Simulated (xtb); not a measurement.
## Frequency calculation, with input and output: Si2PNH7 (charge −1) (part 1 of 2)

The run: frequency calculation of Si2PNH7, charge −1. Method and program: GFN1-xTB (xtb 6.7.1 later snapshot).

The geometry was optimised with GFN1-xTB.

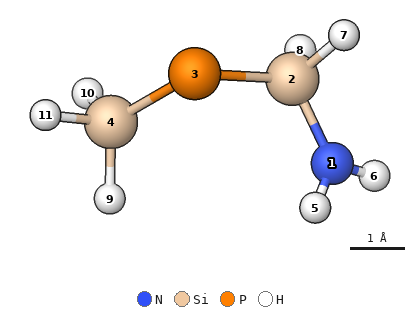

**Figure 1.** The input geometry (ball-and-stick view, seen on its broad side; atoms are numbered from 1 in the order of the input). Bond lengths as drawn: H–N 1.01 Å, H–Si 1.46 to 1.47 Å, N–Si 1.76 Å and P–Si 2.13 to 2.14 Å.

## Summary

| quantity | value |
| --- | --- |
| outcome | converged |
| electrons treated | 26 |
| total energy | −13.621237 hartree |
| dispersion energy | −0.004438 hartree |
| basis functions | 48 |
| HOMO | −4.83 eV |
| LUMO | −0.26 eV |
| zero-point energy | 0.067661 hartree |
| wavenumbers, lowest and highest | 49 and 3533 cm⁻¹ |
| hardware | 1 thread of Arm Neoverse V1, 24 GiB of memory available, shared host |
| wall time | 0.63 s |
| peak memory | 0.073 GiB |

Settings chosen away from the usual ones: method = gfn1-xtb; task = frequencies; x = {"symmetry_threshold": 0.001}; geo = {"prev": "A"}.

## Input file (start.xyz)
```
11

N     -0.77134000     1.97065500     0.03435800
Si    -0.37432000     0.70135900     1.18177800
P      1.33123400    -0.52097500     0.73897000
Si     0.87005700    -1.78467500    -0.91025900
H     -0.18382400     2.22026500    -0.74360600
H     -1.59447100     2.55034700     0.03880100
H     -0.05077200     1.38274800     2.44013000
H     -1.70412300     0.16228400     1.47097300
H      0.62565000    -1.26831900    -2.25850500
H     -0.18928800    -2.79214000    -0.84878300
H      2.04119600    -2.62153700    -1.14384600
```

## File xtb.inp
```
$symmetry
   desy=0.001
$end
```

Command:
```bash
xtb start.xyz -I xtb.inp --chrg -1 --gfn 1 --hess | tee start.out
```

## What the program printed
```
* xtb version 6.7.1
   ID    Z sym.   atoms
    1    7 N      1
    2   14 Si     2, 4
    3   15 P      3
    4    1 H      5-11

           -------------------------------------------------
          |                Calculation Setup                |
           -------------------------------------------------

          program call               : xtb start.xyz -I xtb.inp --chrg -1 --gfn 1 --hess
          coordinate file            : start.xyz
          omp threads                :                     1

           -------------------------------------------------
          |                 G F N 1 - x T B                 |
           -------------------------------------------------

      * Hamiltonian:
        H0-scaling (s, p, d)           1.850000    2.250000    2.000000
        zeta-weighting                 0.000000
      * Dispersion:
        s8                             2.400000
        a1                             0.630000
        a2                             5.000000
        s9                             0.000000
      * Repulsion:
        kExp                           1.500000
        rExp                           1.000000
      * Coulomb:
        alpha                          2.000000
        third order                    atomic
        anisotropic                    false
      * Halogen bond correction:
        rad-scale                      1.300000
        damping                        0.440000

          ...................................................
          :                      SETUP                      :
          :.................................................:
          :  # basis functions                  48          :
          :  # atomic orbitals                  45          :
          :  # shells                           25          :
          :  # electrons                        26          :
          :  # halogen bonds                     0          :
          :  max. iterations                   250          :
          :  Hamiltonian                  GFN1-xTB          :
          :  restarted?                      false          :
          :  GBSA solvation                  false          :
          :  PC potential                    false          :
          :  electronic temp.          300.0000000     K    :
          :  accuracy                    1.0000000          :
          :  -> integral cutoff          0.2500000E+02      :
          :  -> integral neglect         0.1000000E-07      :
          :  -> SCF convergence          0.1000000E-05 Eh   :
          :  -> wf. convergence          0.2000000E-04 e    :
          :  Broyden damping             0.4000000          :
          :  net charge                         -1          :
          :  unpaired electrons                  0          :
          ...................................................

 iter      E             dE          RMSdq      gap      omega  full diag
   1    -13.5256912 -0.135257E+02  0.664E+00    3.61       0.0  T
   2    -13.5959958 -0.703045E-01  0.475E+00    5.20       1.0  T
   3    -13.6776070 -0.816113E-01  0.290E+00    3.93       1.0  T
   4    -13.7465389 -0.689319E-01  0.391E-01    4.65       1.0  T
   5    -13.7477224 -0.118345E-02  0.640E-02    4.57       1.0  T
   6    -13.7477429 -0.205378E-04  0.176E-02    4.56       1.7  T
   7    -13.7477444 -0.145504E-05  0.730E-03    4.57       4.1  T
   8    -13.7477445 -0.108840E-06  0.209E-03    4.57      14.4  T
   9    -13.7477445 -0.610168E-07  0.522E-04    4.56      57.8  T
  10    -13.7477445 -0.409682E-08  0.136E-04    4.56     221.5  T
  11    -13.7477445 -0.618350E-10  0.300E-05    4.56    1004.6  T

   *** convergence criteria satisfied after 11 iterations ***

         #    Occupation            Energy/Eh            Energy/eV
      -------------------------------------------------------------
         1        2.0000           -0.5761633             -15.6782
       ...           ...                  ...                  ...
         7        2.0000           -0.2943711              -8.0102
         8        2.0000           -0.2931642              -7.9774
         9        2.0000           -0.2896616              -7.8821
        10        2.0000           -0.2470550              -6.7227
        11        2.0000           -0.2349200              -6.3925
        12        2.0000           -0.2109962              -5.7415
        13        2.0000           -0.1773604              -4.8262 (HOMO)
        14                         -0.0096062              -0.2614 (LUMO)
        15                         -0.0004886              -0.0133
        16                          0.0039543               0.1076
        17                          0.0144400               0.3929
        18                          0.0370366               1.0078
       ...                                ...                  ...
        45                          1.9366067              52.6978
      -------------------------------------------------------------
                  HL-Gap            0.1677542 Eh            4.5648 eV
             Fermi-level           -0.0934833 Eh           -2.5438 eV

 SCC (total)                   0 d,  0 h,  0 min,  0.011 sec
 SCC setup                      ...        0 min,  0.000 sec (  0.657%)
 Dispersion                     ...        0 min,  0.000 sec (  0.267%)
 classical contributions        ...        0 min,  0.000 sec (  0.068%)
 integral evaluation            ...        0 min,  0.003 sec ( 22.881%)
 iterations                     ...        0 min,  0.004 sec ( 36.388%)
 molecular gradient             ...        0 min,  0.004 sec ( 38.291%)
 printout                       ...        0 min,  0.000 sec (  1.320%)

         :::::::::::::::::::::::::::::::::::::::::::::::::::::
         ::                     SUMMARY                     ::
         :::::::::::::::::::::::::::::::::::::::::::::::::::::
         :: total energy             -13.621237448845 Eh    ::
         :: gradient norm              0.000049556726 Eh/a0 ::
         :: HOMO-LUMO gap              4.564824455858 eV    ::
         ::.................................................::
         :: SCC energy               -13.747744530201 Eh    ::
         :: -> electrostatic           0.110001652695 Eh    ::
         :: repulsion energy           0.130944674373 Eh    ::
         :: dispersion energy         -0.004437593018 Eh    ::
         :: halogen bond corr.         0.000000000000 Eh    ::
         :: add. restraining           0.000000000000 Eh    ::
         :: total charge              -1.000000000000 e     ::
         :::::::::::::::::::::::::::::::::::::::::::::::::::::

           -------------------------------------------------
          |                Numerical Hessian                |
           -------------------------------------------------
step length          :   0.00500
SCC accuracy         :   0.30000
Hessian scale factor :   1.00000
frozen atoms in %    :   0.00000    0
RMS gradient         :   0.00005
estimated CPU  time      0.01 min

writing file <hessian>, containing the non-mass-weighted Hessian matrix in atomic units (Eₕ/Bohr²).

 projected vibrational frequencies (cm⁻¹)
eigval :       -0.00    -0.00    -0.00     0.00     0.00     0.00
eigval :       48.55    98.63   105.28   157.38   208.30   391.15
eigval :      509.53   533.14   534.90   593.80   615.38   649.95
eigval :      728.27   758.05   851.29   938.18   943.80   968.58
eigval :      980.67  1538.39  2073.67  2092.01  2112.11  2115.09
eigval :     2144.10  3476.49  3533.25
           -------------------------------------------------
          |                Property Printout                |
           -------------------------------------------------

    * Orbital Energies and Occupations

         #    Occupation            Energy/Eh            Energy/eV
      -------------------------------------------------------------
         1        2.0000           -0.5761629             -15.6782
         2        2.0000           -0.5070319             -13.7970
         3        2.0000           -0.4207897             -11.4503
         4        2.0000           -0.4012640             -10.9189
         5        2.0000           -0.3857337             -10.4963
         6        2.0000           -0.3174996              -8.6396
         7        2.0000           -0.2943709              -8.0102
         8        2.0000           -0.2931645              -7.9774
         9        2.0000           -0.2896620              -7.8821
        10        2.0000           -0.2470547              -6.7227
        11        2.0000           -0.2349197              -6.3925
        12        2.0000           -0.2109959              -5.7415
        13        2.0000           -0.1773600              -4.8262 (HOMO)
        14                         -0.0096061              -0.2614 (LUMO)
        15                         -0.0004885              -0.0133
        16                          0.0039544               0.1076
        17                          0.0144404               0.3929
        18                          0.0370369               1.0078
        19                          0.0605953               1.6489
        20                          0.0856354               2.3303
        21                          0.0960559               2.6138
        22                          0.1163618               3.1664
        23                          0.1175143               3.1977
        24                          0.1190802               3.2403
       ...                                ...                  ...
        45                          1.9366068              52.6978
      -------------------------------------------------------------
                  HL-Gap            0.1677539 Eh            4.5648 eV
             Fermi-level           -0.0934830 Eh           -2.5438 eV
```
